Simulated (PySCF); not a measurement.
# Run report: C4H9BO, NMR shielding calculation

System: C4H9BO.
Method: GIAO PBE0/pcSseg-1 NMR shielding, non-relativistic, gas phase (PySCF 2.14.0).

The geometry comes from this level: GFN2-xTB, MD frame at 800 fs, 600 K. It belongs to a series of runs on one base structure; here: MD frame at 800 fs, 600 K. Figures and captions count atoms from 1; the log counts them from 0 in places.

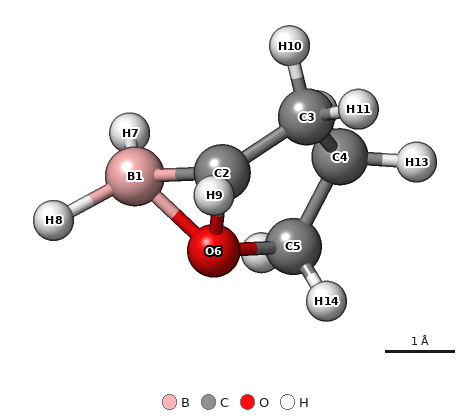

The input geometry (ball-and-stick view, seen at a tilt; atoms are numbered from 1 in the order of the input). Bond lengths as drawn: B–C 1.60 Å, B–H 1.18 to 1.40 Å, B–O 1.59 Å, C–C 1.50 to 1.57 Å, C–H 1.05 to 1.16 Å and C–O 1.49 to 1.52 Å.

**The input**
```
{"job": {"kind": "nmr", "xc": "PBE0", "basis": "pcSseg-1", "pop": false}, "charge": 0, "multiplicity": 1}
B      0.988400    -0.932400     0.871400
C      0.702800     0.590500     0.486600
C     -0.681400     1.174700     0.360700
C     -1.332900     0.296900    -0.760400
C     -0.260200    -0.458600    -1.484300
O      0.977600    -0.371500    -0.611200
H      0.123400    -1.700400     1.123400
H      2.283600    -1.407800     1.130600
H      1.507700     1.290300     0.585800
H     -1.092900     1.268400     1.353000
H     -0.739700     2.332600     0.283000
H     -1.980200    -0.477900    -0.289900
H     -1.958100     0.931100    -1.442800
H      0.197100     0.119800    -2.235900
H     -0.431900    -1.512700    -1.575100
```

The first line tells a small driver script what to run in PySCF; the rest is the geometry in Å.

Hardware: 1 CPU thread, shared host.

Launched with:
```bash
OMP_NUM_THREADS=1 python <driver script> task.json out
```

**What the program printed**
```
coarse grid: 12096 points
cycle   1  E = -257.4039767240  dE =  6.661e-01  |g| = 3.976e-01  |ddm| = 3.269e+00
cycle   2  E = -257.3865219960  dE =  1.745e-02  |g| = 5.324e-01  |ddm| = 7.823e-01
cycle   3  E = -257.4409461247  dE = -5.442e-02  |g| = 1.027e-01  |ddm| = 4.304e-01
cycle   4  E = -257.4427524418  dE = -1.806e-03  |g| = 3.149e-02  |ddm| = 8.173e-02
cycle   5  E = -257.4429761854  dE = -2.237e-04  |g| = 7.138e-03  |ddm| = 2.979e-02
cycle   6  E = -257.4429864174  dE = -1.023e-05  |g| = 2.297e-03  |ddm| = 7.623e-03
cycle   7  E = -257.4429877497  dE = -1.332e-06  |g| = 2.697e-04  |ddm| = 2.111e-03
final grid: 115600 points
cycle   8  E = -257.4890844165  dE = -2.844e-05  |g| = 1.292e-02  |ddm| = 2.556e-02
cycle   9  E = -257.4890304386  dE =  5.398e-05  |g| = 2.168e-02  |ddm| = 1.926e-02
cycle  10  E = -257.4891159311  dE = -8.549e-05  |g| = 1.718e-03  |ddm| = 1.233e-02
cycle  11  E = -257.4891166107  dE = -6.796e-07  |g| = 2.462e-04  |ddm| = 1.659e-03
cycle  12  E = -257.4891166239  dE = -1.313e-08  |g| = 7.230e-05  |ddm| = 3.089e-04
cycle  13  E = -257.4891166250  dE = -1.181e-09  |g| = 2.271e-05  |ddm| = 7.915e-05
cycle  14  E = -257.4891166252  dE = -1.379e-10  |g| = 4.259e-06  |ddm| = 2.560e-05
```

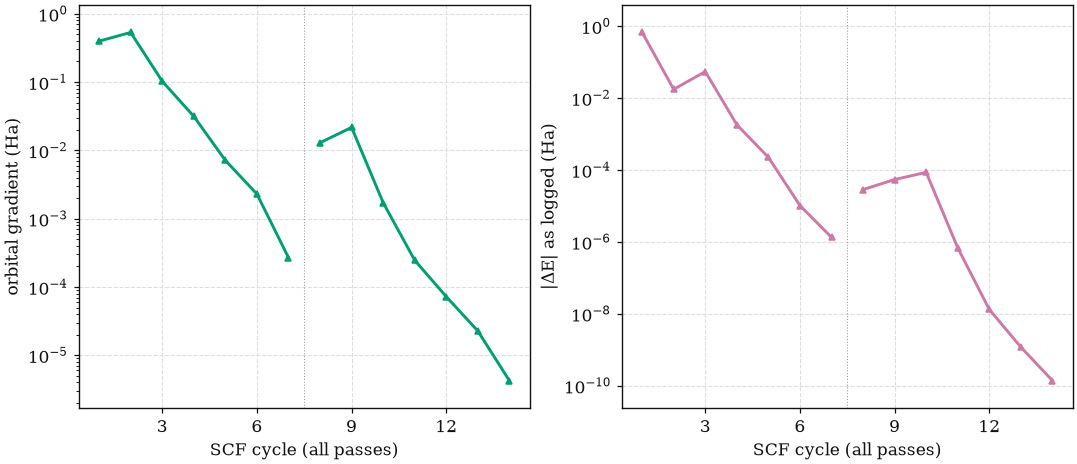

Convergence of the self-consistent field: orbital gradient and size of the energy change against the SCF cycle. The dotted line marks the change from a coarse to the final integration grid. The first 7 cycles use a coarse grid, the final grid takes over at cycle 8, and the field converges after 14 cycles in all.

```
converged SCF energy = -257.4891166252

GIAO shielding tensors (ppm)
atom      isotropic    diamagn.    paramagn.     s11        s22        s33       span
  0 B      107.439     194.134     -86.695     80.524    115.207    126.585     46.061
  1 C      116.513     251.262    -134.749     52.028    123.067    174.444    122.415
  2 C      153.497     246.001     -92.504    122.393    144.853    193.244     70.852
  3 C      159.042     248.034     -88.993    119.692    175.513    181.920     62.228
  4 C      102.750     247.424    -144.674     42.807     93.933    171.511    128.704
  5 O      277.649     398.052    -120.403     71.037    311.127    450.783    379.745
  6 H       28.960      31.320      -2.360     26.095     28.976     31.808      5.712
  7 H       26.351      27.146      -0.795     23.152     24.684     31.217      8.065
  8 H       28.200      31.317      -3.117     22.304     27.222     35.075     12.770
  9 H       28.936      30.254      -1.317     24.766     26.933     35.111     10.345
 10 H       27.646      28.161      -0.515     23.608     24.638     34.692     11.083
 11 H       28.612      29.089      -0.477     24.223     26.012     35.601     11.377
 12 H       28.834      27.440       1.394     23.811     26.300     36.389     12.578
 13 H       27.045      30.148      -3.103     21.005     26.196     33.935     12.931
 14 H       27.433      29.501      -2.068     22.440     26.781     33.079     10.639
```

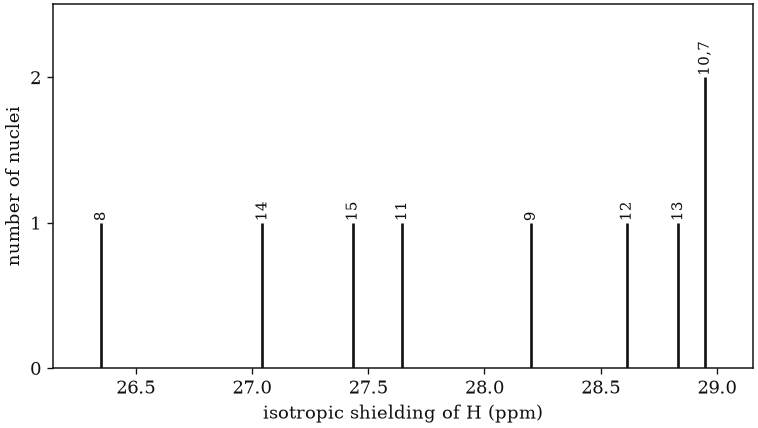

Isotropic shieldings of the hydrogen nuclei in this fixed geometry, labelled by atom number; shielding grows to the right, so chemical shift grows to the left. The least shielded is H8 (26.4 ppm), the most shielded H7 (29.0 ppm).

**Results in brief**

| quantity | value |
| --- | --- |
| outcome | converged |
| total energy | −257.489117 hartree |
| HOMO | −7.16 eV |
| LUMO | 0.77 eV |
| dipole moment | 4.19 D |
| isotropic shielding, B | 107.4 ppm |
| isotropic shielding, C | 102.8 to 159.0 ppm |
| isotropic shielding, O | 277.6 ppm |
| isotropic shielding, H | 26.4 to 29.0 ppm |
| wall time | 38 s |
| peak memory | 0.74 GiB |
